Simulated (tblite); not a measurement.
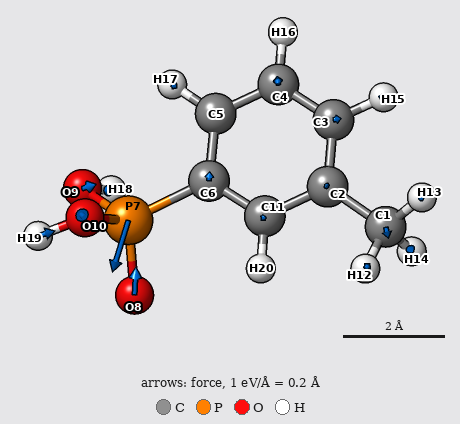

Starting geometry of C₇H₉O₃P with the computed forces as blue arrows. The picture is a ball-and-stick view, seen at a tilt.

Computed with GFN2-xTB geometry optimisation, gas phase in tblite 0.8.0. 

> What follows when this structure is relaxed?

It isn't relaxed: the largest force vector, on P7, is 5.56 eV/Å. The final displacements have little in common with the starting forces (cosine between the two patterns 0.25). The energy falls by 1.010 eV in 123 geometry steps. H18 moves most after the best rigid fit: 0.95 Å. Largest moves by element: H 0.95 Å, O 0.87 Å, C 0.24 Å, P 0.08 Å. Some distances before and after: P7–O10 1.691 → 1.602 Å, P7–O9 1.693 → 1.615 Å, P7–O8 1.532 → 1.467 Å, O10–H19 1.007 → 0.958 Å. Bond angles that change, for instance: C6–P7–O10 112.6° → 103.1°, O9–P7–O10 111.1° → 102.3°, O8–P7–O10 105.0° → 113.8°. Among other motions, torsion angles change about P7–O9 by about 50°, P7–O10 by about 50°, C6–P7 by about 30°. The run took 0.9 s on 1 thread of Arm Neoverse V2, with other jobs on the host.
